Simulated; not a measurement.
## Hf (model cell, started as body-centred cubic): a soft mode frozen in

Which phase does Hf (model cell, started as body-centred cubic) fall into along its unstable mode, and how much energy does it gain?

Program: an electronic-structure code. Level of theory: DFT PBEsol, scalar-relativistic, plane waves, PAW; PAW set soft_1. Results are calculated unless marked as measured.

This is not the structure that Hf takes at ambient pressure and room temperature (hexagonal, No. 194); it is a model or a phase of other conditions.

## 1. Set-up

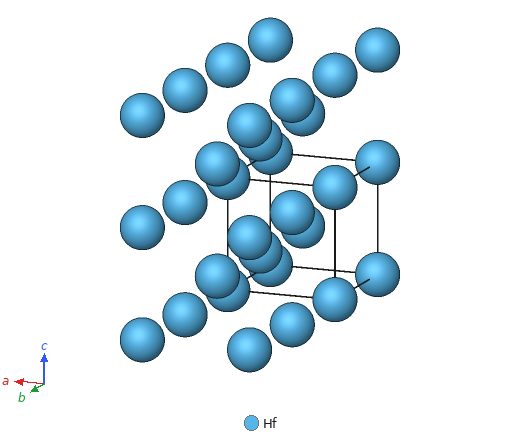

Start, viewed from a free direction; hafnium blue. 1×3×2 cells are drawn. This picture shows the conventional cell, with its axes. Some periodic images of atoms are drawn too.

## 2. Response at finite wavevector

The cell comes from relaxations at this level that are not shown. Stability and thermal properties need the whole zone. Linear response on a 4×4×4 q mesh gives force constants as far as a supercell of that size would.

The input, input.yaml:

```yaml
crystal:
  lattice:
    - [-1.7446090454, 1.7446090454, 1.7446090454]
    - [1.7446090454, -1.7446090454, 1.7446090454]
    - [1.7446090454, 1.7446090454, -1.7446090454]
  atoms:
    - { symbol: Hf, position: [0.0, 0.0, 0.0] }
kpoints:
  mp_grid: { grid: [16, 16, 16] }
hamiltonian:
  xc: pbesol
  pseudopotentials: { kind: paw, paw: { folder: soft_1 }, xc_functional: pbe }
scf:
  occupations: { method: methfessel_paxton, width: 0.2 }
output:
  eigenvalues: true
phonons:
  method: dfpt
  qmesh: [4, 4, 4]
  temperatures: { t_max: 1000, t_step: 50 }
  qpath:
    path:
      - [[0.0, 0.0, 0.0], [0.5, -0.5, 0.5], [0.0, 0.0, 0.5], [0.0, 0.0, 0.0], [0.25, 0.25, 0.25], [0.5, -0.5, 0.5]]
      - [[0.25, 0.25, 0.25], [0.0, 0.0, 0.5]]
    npoints: 10
```

The run is started by

```sh
$ dft run input.yaml --threads 8 --pin off --max-ram 16384MiB --backend cpu --events-out ev --progress --plain --runs-dir out
```

Numbers of over 12 decimals in the logs are rounded to 6 here.

What it wrote:

```text
Engine: dft, aarch64-unknown-linux-gnu
Pseudopotentials: kind: paw
Pseudopotential: Hf, paw, valence charge 26, recommended cutoff 420 eV (normal), soft_1/Hf.paw
Functional definition: PBEsol
  exchange = pbesol_x
  correlation = pbesol_c
Crystal: 1 atoms, lattice volume = 21.240 Å³
Basis set: ecut = 420 eV, 381 PW (Γ), exchange–correlation on 48×48×48 points (8 copies of the dense FFT grid, shifted against one another)
Bands: 17, of which v1, the nominal top of the filled ones, is band 13 counted from 1 (12 counted from 0)
Symmetry: 48 space group operations
k-points: 145 of 4096
Non-local potential: Hf, projectors of the file, l = 0: 3, l = 1: 2, l = 2: 2, l = 3: 3
PAW form: soft (Blöchl's): semilocal exchange-correlation on the pseudo side does not see the compensation charge
PAW frozen core: Hf, regenerated for the run's functional, and the local potential with it (the file was generated under x = pbe(κ = 0.804, μ = 0.219515), c = pbe(β = 0.066725))
PAW one-centre angular grid: Hf, 590 points (default); XC on 64 Gauss nodes
Initial density: superposition of atomic densities (chi_scale 0.1, normalization cell)
Initial wavefunctions: pseudopotential atomic-orbital guess
Functional: x = pbesol(κ = 0.804, μ = 0.123457), c = pbesol(β = 0.046)
SCF iter   1: F=—  HF=-15598.737936 eV  |F-HF|=—  |Δ(HF+E_count)|=         —  Δρ=3.09e-2  dr2=2.58e-1  ethr=3.10e-3  ⟨swp⟩=5.1  Hψ=11043  notcnv=0
preconditioner: auto → Kerker (q_TF=auto, 2.822 Å⁻¹)  [metal: Δε(μ)=0.050 eV  Ē_g=17.905 eV  σ=0.200 eV  W_gap=0.20  n_scr=12 (ndim 8)  ℏωp=39.5 eV  f_vac=0.000  D(μ)=1.53/eV (n_scr^D=18)]
SCF iter   2: F=—  HF=-15598.675414 eV  |F-HF|=—  |Δ(HF+E_count)|=   6.25e-2  S|Δr|=    0.00e0  Δρ=1.83e-2  dr2=9.20e-2  ethr=9.94e-4  ⟨swp⟩=2.9  Hψ=5126  notcnv=0
SCF iter   3: F=—  HF=-15598.651578 eV  |F-HF|=—  |Δ(HF+E_count)|=   2.38e-2  S|Δr|=    0.00e0  Δρ=8.69e-3  dr2=2.03e-2  ethr=3.54e-4  ⟨swp⟩=2.0  Hψ=4056  notcnv=0  defer=10
SCF iter   4: F=—  HF=-15598.636307 eV  |F-HF|=—  |Δ(HF+E_count)|=   1.53e-2  S|Δr|=    0.00e0  Δρ=2.94e-3  dr2=8.48e-4  ethr=7.80e-5  ⟨swp⟩=2.0  Hψ=4367  notcnv=0  defer=10
SCF iter   5: F=—  HF=-15598.636990 eV  |F-HF|=—  |Δ(HF+E_count)|=   6.83e-4  S|Δr|=    0.00e0  Δρ=5.30e-4  dr2=6.50e-5  ethr=3.26e-6  ⟨swp⟩=2.1  Hψ=3433  notcnv=0  defer=10
SCF iter   6: F=—  HF=-15598.637056 eV  |F-HF|=—  |Δ(HF+E_count)|=   6.54e-5  S|Δr|=    0.00e0  Δρ=1.08e-4  dr2=1.24e-6  ethr=2.50e-7  ⟨swp⟩=2.2  Hψ=4379  notcnv=0  defer=10
SCF iter   7: F=—  HF=-15598.637054 eV  |F-HF|=—  |Δ(HF+E_count)|=   1.67e-6  S|Δr|=    0.00e0  Δρ=2.12e-5  dr2=5.79e-8  ethr=4.78e-9  ⟨swp⟩=2.7  Hψ=4519  notcnv=0  defer=10
SCF iter   8: F=—  HF=-15598.637054 eV  |F-HF|=—  |Δ(HF+E_count)|=   5.48e-9  S|Δr|=    0.00e0  Δρ=3.41e-6  dr2=1.64e-9  ethr=2.23e-10  ⟨swp⟩=2.6  Hψ=4338  notcnv=0  defer=10
SCF iter   9: F=—  HF=-15598.637054 eV  |F-HF|=—  |Δ(HF+E_count)|=  3.09e-11  S|Δr|=    0.00e0  Δρ=5.17e-7  dr2=2.99e-11  ethr=6.33e-12  ⟨swp⟩=2.3  Hψ=4311  notcnv=0  defer=10
SCF iter  10: F=-15598.637054 eV  HF=-15598.637054 eV  |F-HF|=1.82e-12  |Δ(HF+E_count)|=  1.46e-11  S|Δr|=    0.00e0  Δρ=4.04e-8  dr2=1.54e-13  ethr=1.00e-12  ⟨swp⟩=7.1  Hψ=13161  notcnv=0
SCF 1 converged in 10 iterations: F = -15598.637054 eV  dr2 = 1.54e-13
  greatest PAW one-centre occupation: 0.998 electrons in one spin orbital (limit 2), on the Hf atom at site 0 (counted from 0), in its partial waves of l = 0
NSCF: frozen V_eff on 145 k-points
NSCF: frozen V_eff on 349 k-points
DFPT response loops at q = (0, 0, 0) (fractional): preconditioner auto → Kerker (q_TF=auto, 2.822 Å⁻¹) (partly filled bands, converged f_vac=0.000); β = 1.00, the filter's whole step (`scf.mixing.beta` (0.50) is not read by the response loops under this deck's `scf.mixing.preconditioner`; to damp them name `kerker` or `kerker_dos`, under which they read `scf.mixing.beta`, and type it under 1.00, their step now; both keys bind the ground state too); Broyden in place of MSR1
NSCF: frozen V_eff on 4352 k-points
DFPT response loops at q = (0, 0, 0.25) (fractional): mixed as the last ones told, above
NSCF: frozen V_eff on 2196 k-points
DFPT response loops at q = (0, 0, -0.5) (fractional): mixed as the last ones told, above
NSCF: frozen V_eff on 8192 k-points
DFPT response loops at q = (0, 0.25, 0.25) (fractional): mixed as the last ones told, above
NSCF: frozen V_eff on 1178 k-points
DFPT response loops at q = (0.25, 0.25, 0.25) (fractional): mixed as the last ones told, above
NSCF: frozen V_eff on 2320 k-points
DFPT response loops at q = (0.25, 0.25, -0.25) (fractional): mixed as the last ones told, above
NSCF: frozen V_eff on 4352 k-points
DFPT response loops at q = (0.25, -0.5, -0.5) (fractional): mixed as the last ones told, above
NSCF: frozen V_eff on 698 k-points
DFPT response loops at q = (-0.5, -0.5, -0.5) (fractional): mixed as the last ones told, above
SCF converged after 10 iterations
Stability not checked: this state was not tested for a lower state beside it, because cold or Methfessel-Paxton smearing, or corrected tetrahedra, fill the levels in a way that the test cannot read (fill_not_monotonic; see scf.lower_state_search)
Free energy (F): -15598.637054 eV
Harris-Foulkes:  -15598.637054 eV  (|F-HF|=1.82e-12)
Internal energy: -15598.640534 eV  (E = F + TS)
E sigma→0 (E₀):  -15598.637924 eV
Entropy (-TS):   0.003481 eV (3.481 meV/atom)
Fermi energy:    18.708087 eV
--- Per-component energies (eV) ---
  E_band       = 18.212296
  E_kinetic    = 411.596610
  E_local      = -6176.090841  (includes V_loc(G=0)·N_el)
  E_nonlocal   = 64.132791
  E_hartree    = 3017.138585
  E_xc         = -265.179449
  E_vxc        = -255.357736  (∫ρ·V_xc dr)
  E_paw        = -7575.154084  (= ΣΔE_a)
  E_vpaw       = -60.345784  (= ΣTr[D̂ρ^β])
  E_aug_tail   = 0.000098  (compensation charges beyond the density's cutoff)
  E_ewald      = -5076.335300
  E_core_change = 1.251056  (= ΣΔE_core)
  E_smearing   = 0.003481  (= −TS)
  E_closure    = -0.000000  (closes the sum)
  Σ components = -15598.637054   (vs F -15598.637054, Δ=0.00e0)
--- Band table (eV; the first three rows and the last of 145) ---
  k-point 0: bands = [... 9 lower, 7.4579, 7.4941, 11.5045, 20.2434, 20.2434, 20.2434, 23.1905, 23.1905]
  k-point 1: bands = [... 9 lower, 7.4571, 7.4909, 11.6588, 20.1346, 20.2043, 20.3976, 23.0098, 23.1890]
  k-point 2: bands = [... 9 lower, 7.4549, 7.4832, 12.1040, 19.8424, 20.0346, 20.8540, 22.6809, 23.1973]
  k-point 144: bands = [... 9 lower, 7.4685, 7.4685, 15.9036, 15.9036, 25.8740, 25.8740, 25.8740, 26.3590]
--- Phonons (Γ-DFPT): 1 representative perturbation + reference (Σ response iterations 3) ---
  ASR residual: 7.752e-6 → 0.000e0 eV/Å²; symmetrization residual: 1.091e-11 eV/Å²
  ASR residual per site (eV/Å²): 7.75e-6
  Γ frequencies (cm⁻¹): 0.00 0.00 0.00
--- Phonons (arbitrary-q DFPT): 8 irreducible q on the 4×4×4 mesh ---
  q = [0.0000, 0.0000, 0.0000] (star 1, of the zone-centre solve; hermiticity 4.38e-8, symmetrization 1.41e-6): -0.00 -0.00 0.00
  q = [0.0000, 0.0000, 0.2500] (star 12, 2 solved perturbations in 3336 linear systems a pass and spin channel, the states on 2176 of 4096 k-point pairs; hermiticity 1.90e-12, symmetrization 5.75e-12): -45.89 56.50 93.53
  q = [0.0000, 0.0000, -0.5000] (star 6, 2 solved perturbations in 1719 linear systems a pass and spin channel, the states on 1098 of 4096 k-point pairs; hermiticity 1.66e-12, symmetrization 2.06e-12): -87.56 88.61 96.36
  q = [0.0000, 0.2500, 0.2500] (star 24, 2 solved perturbations in 6272 linear systems a pass and spin channel, the states on 4096 of 4096 k-point pairs; hermiticity 8.23e-7, symmetrization 1.96e-12): -54.14 54.82 110.77
  q = [0.2500, 0.2500, 0.2500] (star 2, 1 solved perturbation on 589 of 4096 k-point pairs; hermiticity 5.13e-12, symmetrization 1.16e-11): -36.33 -36.33 -36.33
  q = [0.2500, 0.2500, -0.2500] (star 6, 2 solved perturbations in 1808 linear systems a pass and spin channel, the states on 1160 of 4096 k-point pairs; hermiticity 1.17e-12, symmetrization 1.99e-12): 73.59 91.97 91.97
  q = [0.2500, -0.5000, -0.5000] (star 12, 2 solved perturbations in 3336 linear systems a pass and spin channel, the states on 2176 of 4096 k-point pairs; hermiticity 2.47e-13, symmetrization 1.14e-12): 96.58 117.47 119.17
  q = [-0.5000, -0.5000, -0.5000] (star 1, 1 solved perturbation on 349 of 4096 k-point pairs; hermiticity 1.96e-13, symmetrization 1.40e-12): 138.32 138.32 138.32
  sum rule: each row above includes the acoustic sum rule's correction from the zone centre's row sums; it moved no ω² by more than (0.11 cm⁻¹)²
  mesh force constants: q→R imaginary residual 0.00e0; ASR residual 7.752e-6 → 0.000e0 eV/Å²; symmetrization residual 1.776e-15 eV/Å²
  interpolated dispersion: 62 rows × 3 modes
  density of states and harmonic sums: on the 28×28×28 q-mesh, interpolated from the force constants of a 4×4×4 supercell (no non-analytic term)
  largest difference from the sums on the solved wave vectors: F 3.79e-2 eV, S 4.75e-5 and C_V 9.84e-6 eV/K
  zero-point energy: 0.012496 eV/cell   skipped modes (ω ≤ 0): 421, of them read as no rigid motion or as one in doubt: 418 (6.849e-1 modes/cell left out, lowest -87.87 cm⁻¹)   left out of the sums: 2.28e-1 of the cell's modes: C_V's classical limit lies that fraction below 3 k_B per atom; for a crystal, a wire or a layer, F and S can be off by more, and a phonons.interpolated_qmesh denser along its periods is the remedy for the sampling
```

Wall time 1.8 min (8 threads of Arm Neoverse V1, shared host); peak memory 3.9 GiB.

Reading the cycles: dr2 is the Hartree energy of the density residual (eV), the measure of convergence; HF is the Harris–Foulkes estimate of the energy, which meets the free energy F at convergence.

This step gave:

```yaml
volume_per_atom: 21.24 Å³
gap_on_the_k_mesh: 0 eV
sum_rule_residual_before_enforcement: 7.75e-6 eV/Å²
lowest_frequency_on_the_path: -87.86 cm⁻¹
highest_frequency_on_the_path_or_at_a_solved_wavevector: 138.3 cm⁻¹
lowest_mode_on_the_q_mesh_acoustic_modes_at_gamma_apart: -87.56 cm⁻¹
```

Frequencies (cm⁻¹) solved at each irreducible wavevector; negative means imaginary. Frequencies by wavevector, by row:

```csv
q in reciprocal lattice units,star,mode 1,mode 2,mode 3
0 0 0,1,0,0,0
0 0 0.25,12,-45.9,56.5,93.5
0 0 -0.5,6,-87.6,88.6,96.4
0 0.25 0.25,24,-54.1,54.8,110.8
0.25 0.25 0.25,2,-36.3,-36.3,-36.3
0.25 0.25 -0.25,6,73.6,92,92
0.25 -0.5 -0.5,12,96.6,117.5,119.2
-0.5 -0.5 -0.5,1,138.3,138.3,138.3
```

Interpolated from a 4×4×4 q mesh. The phonon branches at the labelled points (cm⁻¹):

| point | branch 1 | branch 2 | branch 3 |
| --- | --- | --- | --- |
| Γ | 0 | 0 | 0 |
| H | 138 | 138 | 138 |
| N | -88 | 89 | 96 |
| Γ | 0 | 0 | 0 |
| P | -36 | -36 | -36 |
| H | 138 | 138 | 138 |
| jump to P | -36 | -36 | -36 |
| N | -88 | 89 | 96 |

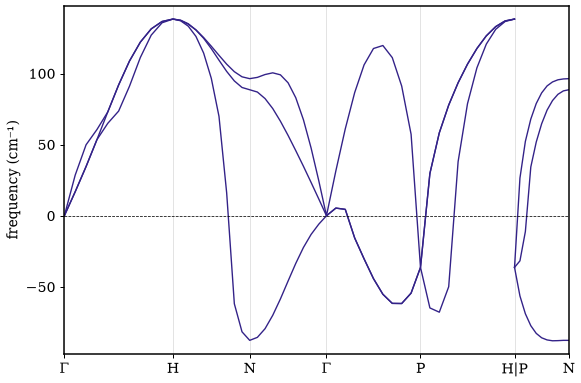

Phonon branches along the path.

Symmetry leaves 8 wavevectors to solve. The lowest mode among them, the acoustic zeros apart, lies at q = (0, 0, -0.5) and is imaginary, 87.6i cm⁻¹, so the energy falls along it.

## 3. The mode frozen in, largest atomic shift 0 Å

The mode followed lies at q = (0, 0, -0.5) with frequency 87.6i cm⁻¹, the softest among the wavevectors solved. At small amplitude the distorted cell has space group no. 63 by a symmetry search on the positions. The undistorted cell that holds it gives the zero of energy on the same k mesh.

System of this step: Hf (model cell, started as body-centred cubic). The structure is cubic, space group Im-3m (No. 229). Conventional cell: a = 3.489 Å, b = 3.489 Å, c = 3.489 Å, α = 90.00°, β = 90.00°, γ = 90.00°. Hf has 8 Hf at 3.02 Å nearest.

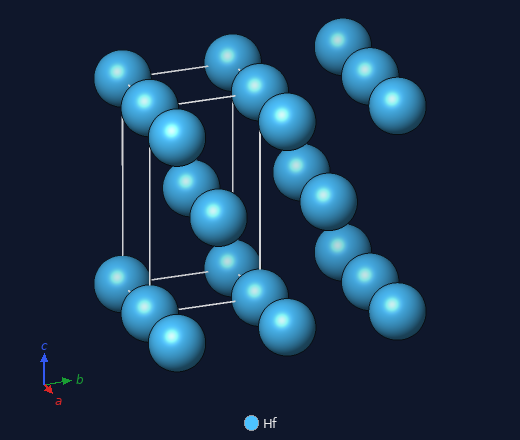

The cell of this step (hafnium blue). 2×2×1 cells are drawn. Some periodic images of atoms are drawn too.

input.yaml, the sections that differ from step 2:

```yaml
crystal:
  lattice:
    - [-1.7446090454, 1.7446090454, 1.7446090454]
    - [1.7446090454, -1.7446090454, 1.7446090454]
    - [3.4892180908, 3.4892180908, 0.0]
  atoms:
    - { symbol: Hf, position: [0.0, 0.0, 0.0] }
    - { symbol: Hf, position: [0.5, 0.5, 0.5] }
kpoints:
  mp_grid: { grid: [14, 14, 8] }
output:
  forces: true
  stress: true
  eigenvalues: true
# hamiltonian, scf: as in step 2
# phonons: removed
```

What it wrote:

```text
[...]
Crystal: 2 atoms, lattice volume = 42.480 Å³
Basis set: ecut = 420 eV, 801 PW (Γ), exchange–correlation on 48×48×72 points (8 copies of the dense FFT grid, shifted against one another)
Bands: 32, of which v1, the nominal top of the filled ones, is band 26 counted from 1 (25 counted from 0)
Symmetry: 16 space group operations
[...]
k-points: 285 of 1568
[...]
k-point 0: bands = [... 22 lower, 11.5045, 15.1618, 18.0993, 20.0085, 20.2430, 20.2440, 20.2450, 23.0424, ... 2 higher]
  k-point 1: bands = [... 22 lower, 11.6588, 15.1126, 18.1633, 19.7263, 20.1362, 20.2048, 20.3971, 23.0103, ... 2 higher]
  k-point 2: bands = [... 22 lower, 12.1041, 14.8899, 18.3508, 19.2397, 19.8439, 20.0349, 20.8536, 22.6815, ... 2 higher]
  k-point 284: bands = [... 22 lower, 16.5767, 16.5767, 17.4671, 17.4671, 20.4459, 20.4459, 20.8111, 20.8111, ... 2 higher]
[key lines of the parts left out:]
SCF converged after 8 iterations
Free energy (F): -31197.273775 eV
Fermi energy:    18.692668 eV
P = ⅓ Tr σ = 0.0100 GPa (0.100 kbar)
```

Run time: 3 s. Hardware: 8 threads; peak memory 0.58 GiB.

Numbers from this step:

```yaml
pressure: 0.009982 GPa
energy_from_the_undistorted_cell: 0 meV/atom
```

The run ends at a pressure of 0.01 GPa.

## 4. The mode frozen in, largest atomic shift 0.32 Å

The atoms are moved along the unstable eigenvector, the largest shift by 0.32 Å, with the cell fixed.

input.yaml: that of step 3 with these lines changed.

```diff
@@ -6,4 +6,4 @@
   atoms:
-    - { symbol: Hf, position: [0.0, 0.0, 0.0] }
-    - { symbol: Hf, position: [0.5, 0.5, 0.5] }
+    - { symbol: Hf, position: [-0.0648495348, 0.0648495348, 0.0] }
+    - { symbol: Hf, position: [0.5648495348, 0.4351504652, 0.5] }
 kpoints:
```

What it wrote:

```text
[...]
Crystal: 2 atoms, lattice volume = 42.480 Å³
Basis set: ecut = 420 eV, 801 PW (Γ), exchange–correlation on 48×48×72 points (8 copies of the dense FFT grid, shifted against one another)
Bands: 32, of which v1, the nominal top of the filled ones, is band 26 counted from 1 (25 counted from 0)
Symmetry: 8 space group operations
[...]
k-points: 285 of 1568
[...]
k-point 0: bands = [... 22 lower, 11.5114, 15.1907, 18.3439, 19.7748, 20.0205, 20.6608, 20.9655, 22.2754, ... 2 higher]
  k-point 1: bands = [... 22 lower, 11.6669, 15.1378, 18.3392, 19.6558, 19.7608, 20.5233, 21.1614, 21.9960, ... 2 higher]
  k-point 2: bands = [... 22 lower, 12.1154, 14.9096, 18.3621, 19.2769, 19.3592, 20.1441, 21.6974, 21.7777, ... 2 higher]
  k-point 284: bands = [... 22 lower, 15.9133, 15.9133, 17.9667, 17.9667, 20.4505, 20.4505, 21.1878, 21.1878, ... 2 higher]
[key lines of the parts left out:]
SCF converged after 8 iterations
Free energy (F): -31197.427962 eV
Fermi energy:    18.783312 eV
P = ⅓ Tr σ = 1.4530 GPa (14.530 kbar)
```

It took 3 s on 8 threads; peak memory 0.58 GiB; 21 s of CPU time.

Numbers from this step:

| Quantity | Value |
| --- | --- |
| pressure | 1.453 GPa |
| energy from the undistorted cell | -77.30 meV/atom |

The energy, extrapolated to zero smearing, is -77.30 meV/atom against the undistorted cell.

The run ends at a pressure of 1.45 GPa, with forces up to 0.15 eV/Å.

## 5. Energy along the mode, all amplitudes (two of the runs are shown above)

An imaginary frequency means negative curvature, so the energy should fall and then rise again as anharmonic terms take over.

This step gave:

* depth at the lowest point sampled: 77.30 meV/atom
* largest atomic shift at that point: 0.32 Å

Energy from the parent against largest atomic shift:

| largest atomic shift (Å) | energy from the parent (meV/atom) |
| --- | --- |
| 0.000 | 0 |
| 0.040 | -3.81 |
| 0.080 | -14.4 |
| 0.140 | -38.1 |
| 0.220 | -68.0 |
| 0.320 | -77.3 |
| 0.450 | -13.4 |
| 0.600 | 161 |

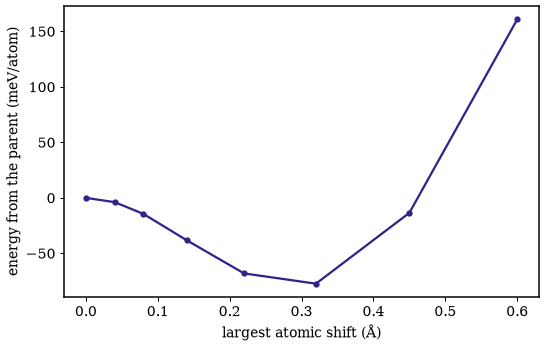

Energy from the parent, plotted against largest atomic shift.

Displacement at unit largest shift by atom:

```
atom   x (Å)   y (Å)  z (Å)   size
 Hf1   0.707  -0.707  0.000  1.000
 Hf2  -0.707   0.707  0.000  1.000
```

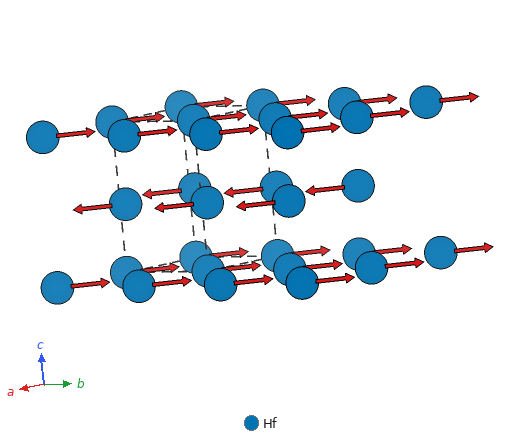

Displacement at unit largest shift as arrows, the longest 1.000 Å. 2×3×1 cells are drawn. Some periodic images of atoms are drawn too.

The lowest of the steps tried is at 0.32 Å, 77.3 meV/atom below the parent; the bottom of the well need not coincide with a step.

(Continued in part 2 of 2.)

[Logs are printed without paths, hosts, clocks, repeated set-up lines and the standing remarks that a program may print on its own settings, such as how far it seeks lower states.]

[Hosts, paths, dates, database ids (printed as entryN), source tags and the programs' standing remarks are cut or masked in the printed files.]
